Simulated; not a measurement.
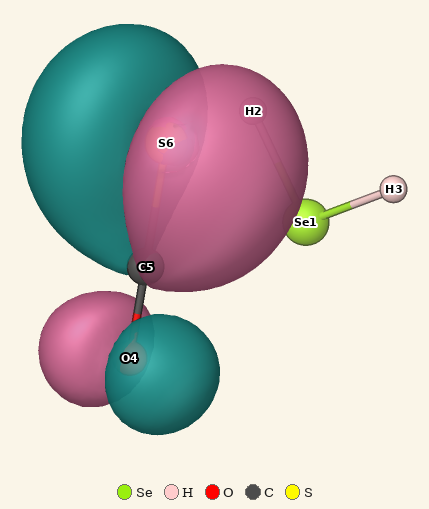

Figure. H₂Se···COS (SMILES [SeH2].O=C=S). The HOMO−1 at ±0.1 Å⁻³ᐟ² (teal and pink are the two phases), seen at an oblique angle.

Geometry: PBE0-D4/def2-TZVP.

Method: RKS PBE0-D4/def2-TZVPPD.

Input file:

```
crystal:
  periodic: [false, false, false]
  atoms:
    - {symbol: Se, position_ang: [0.180386, -0.540426, -1.952225]}
    - {symbol: H, position_ang: [-1.139949, 0.082880, -1.813373]}
    - {symbol: H, position_ang: [0.840004, 0.761169, -1.802686]}
    - {symbol: O, position_ang: [0.661461, -1.226464, 1.918311]}
    - {symbol: C, position_ang: [0.105205, -0.220551, 1.857864]}
    - {symbol: S, position_ang: [-0.647006, 1.143393, 1.792110]}
basis:
  gaussian: {orbitals: "def2-TZVPPD.json"}
hamiltonian: {xc: pbe0, dispersion: d4}
output: {orbitals: {seedname: orbitals}}
```

Run with:

```sh
dft run in.yaml --threads 4 --pin off --events-out ev --progress --plain --max-ram 9574MiB
```

Question: What is the character of this orbital?

Answer: Its weight (Hirshfeld) is mainly on S6 (about 70 %), O4 (about 20 %) and C5 (about 15 %); largely a lone pair of S6. Its energy is −8.61 eV.

Cost: the PBE0-D4/def2-TZVPPD run behind this (6 atoms in its input) took 4.2 s of wall time on 4 threads of Arm Neoverse N1. The host was shared, so the time is rough. The program was a development build.
